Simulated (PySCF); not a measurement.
**doublet [C3H6]+ at 3 levels**

We compute a comparison of 3 runs (UPBE/cc-pVDZ, USVWN5/cc-pVDZ, UCCSD(T)/cc-pVDZ) of doublet [C3H6]+. 

The results are computed with PySCF 2.14.0.

1 further run of the same task is left out (set aside as unsound or not needed). Runs told in other sessions of the task aren't counted.

## 1. Starting point

[C3H6]+ has 9 atoms, charge +1, and is taken as a doublet. SMILES of the parent species: `C=CC`. The coordinates come from a PBE0-D4/def2-TZVP relaxation. That shape belongs to the parent species and isn't relaxed for this state.

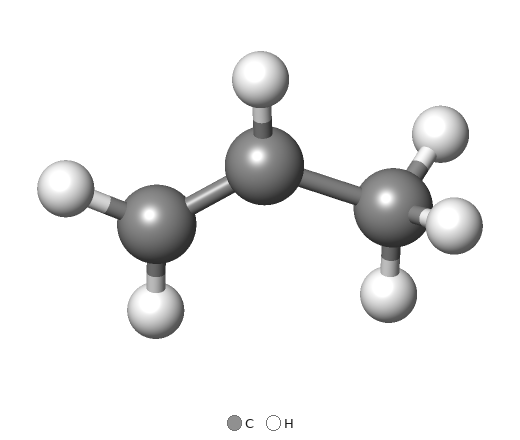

Viewed from a chosen angle; carbon grey, hydrogen white.

## 2. A single-point energy at UPBE/cc-pVDZ (run 1)

input.py reads:

```python
from pyscf import gto, dft

system = gto.M(
    atom=[
    ('C', (-1.129400, 0.554100, -0.580200)),
    ('C', (0.157600, 0.266300, -0.447400)),
    ('C', (0.744900, -0.543600, 0.656400)),
    ('H', (-1.864800, 0.202700, 0.137400)),
    ('H', (-1.495500, 1.149800, -1.408200)),
    ('H', (0.857000, 0.641500, -1.192300)),
    ('H', (1.261600, -1.425300, 0.264300)),
    ('H', (1.490400, 0.033400, 1.212800)),
    ('H', (-0.021900, -0.879100, 1.357300)),
],
    max_memory=1860,
    charge=1,
    basis='cc-pvdz',
    spin=1,
    verbose=3,
)

mf = dft.UKS(system)
mf.xc = 'pbe'
mf.conv_tol = 1e-10
mf.grids.level = 5
mf.kernel()
if not mf.converged:
    mf = mf.newton().run(mf.mo_coeff, mf.mo_occ)

energy = mf.e_tot
print('E(%s) = %.9f' % ('PBE', energy))
```

Launch:

```
$ OMP_NUM_THREADS=1 python input.py
```

Log:

```text
converged SCF energy = -117.378063645668  <S^2> = 0.75168354  2S+1 = 2.0016828
E(PBE) = -117.378063646
```

Run time: 27 s. Hardware: 1 thread of Intel Xeon Platinum 8175M at 2.50GHz (Skylake/Cascade Lake), shared host; peak memory 0.38 GiB.

## 3. The energy at USVWN5/cc-pVDZ (run 2)

run.py reads:

```python
from pyscf import gto, dft

system = gto.M(
    atom='''
C     -2.134257     1.047097    -1.096419
C      0.297821     0.503234    -0.845463
C      1.407657    -1.027255     1.240416
H     -3.523961     0.383047     0.259648
H     -2.826085     2.172807    -2.661112
H      1.619495     1.212259    -2.253120
H      2.384078    -2.693427     0.499455
H      2.816448     0.063117     2.291860
H     -0.041385    -1.661258     2.564925
''',
    charge=1,
    verbose=4,
    basis='cc-pvdz',
    max_memory=1860,
    unit='bohr',
    spin=1,
)

mf = dft.UKS(system)
mf.xc = 'svwn'
mf.conv_tol = 1e-10
mf.grids.level = 5
mf.kernel()
if not mf.converged:
    mf = mf.newton().run(mf.mo_coeff, mf.mo_occ)

e_final = mf.e_tot
print('E(%s) = %.9f' % ('SVWN5', e_final))
```

Launch:

```
$ OMP_NUM_THREADS=1 python run.py
```

Log:

```text
PySCF version 2.14.0

[... 105 lines left out ...]
converged SCF energy = -116.402947564909  <S^2> = 0.75098723  2S+1 = 2.000987
E(SVWN5) = -116.402947565
```

It took 20 s on 1 thread of Intel Xeon Platinum 8175M at 2.50GHz (Skylake/Cascade Lake), shared host; peak memory 0.24 GiB.

## 4. A single-point energy at UCCSD(T)/cc-pVDZ (run 3)

input.py reads:

```python
from pyscf import gto, scf, cc

molecule = gto.M(
    atom='''
C     -1.129400     0.554100    -0.580200
C      0.157600     0.266300    -0.447400
C      0.744900    -0.543600     0.656400
H     -1.864800     0.202700     0.137400
H     -1.495500     1.149800    -1.408200
H      0.857000     0.641500    -1.192300
H      1.261600    -1.425300     0.264300
H      1.490400     0.033400     1.212800
H     -0.021900    -0.879100     1.357300
''',
    basis='cc-pvdz',
    charge=1,
    max_memory=1860,
    verbose=3,
    spin=1,
)

mf = scf.UHF(molecule)
mf.conv_tol = 1e-10
mf.kernel()
if not mf.converged:
    mf = mf.newton().run(mf.mo_coeff, mf.mo_occ)

mycc = cc.CCSD(mf, frozen=3)
mycc.kernel()
e_t = mycc.ccsd_t()
etot = mycc.e_tot + e_t
print(f'total energy: {etot:.8f} hartree')
```

Launch:

```
$ OMP_NUM_THREADS=1 python input.py
```

Log:

```text
converged SCF energy = -116.774760393194  <S^2> = 0.75487704  2S+1 = 2.0048711
E(UCCSD) = -117.1855396213813  E_corr = -0.4107792281870413
UCCSD(T) correction = -0.0111043318395525
total energy: -117.19664395 hartree
```

It took 66 s on 1 thread of Intel Xeon Platinum 8175M at 2.50GHz (Skylake/Cascade Lake), shared host; peak memory 1.1 GiB.

## 5. Overview of the runs

```
run             level  integration grid  frozen core orbitals  energy (Eh)  HOMO energy (eV)  LUMO energy (eV)   ⟨S²⟩  wall time
  1      UPBE/cc-pVDZ                 5                     –  -117.378064            -14.59            -13.21  0.752       27 s
  2    USVWN5/cc-pVDZ                 5                     –  -116.402948            -14.54            -13.56  0.751       20 s
  3  UCCSD(T)/cc-pVDZ                 –                     3  -117.196644            -18.98             -7.10  0.755       66 s
```

## 6. Summary of results

| quantity | value |
| --- | --- |
| run 3: total energy | -117.19664 Eh |
| run 3: HOMO energy (Hartree–Fock orbitals) (highest over α and β) | -18.98 eV |
| run 3: LUMO energy (Hartree–Fock orbitals) (lowest over α and β) | -7.10 eV |
| run 3: correlation energy (3 core orbitals frozen) | -421.9 mEh |
| run 3: (T) correction | -11.10 mEh |
| run 3: ⟨S²⟩ of the reference determinant | 0.755 |
| run 3: T1 diagnostic | 0.016 |

Totals of different functionals can't be ranked against each other. All runs together took 1.9 min, the longest 66 s.
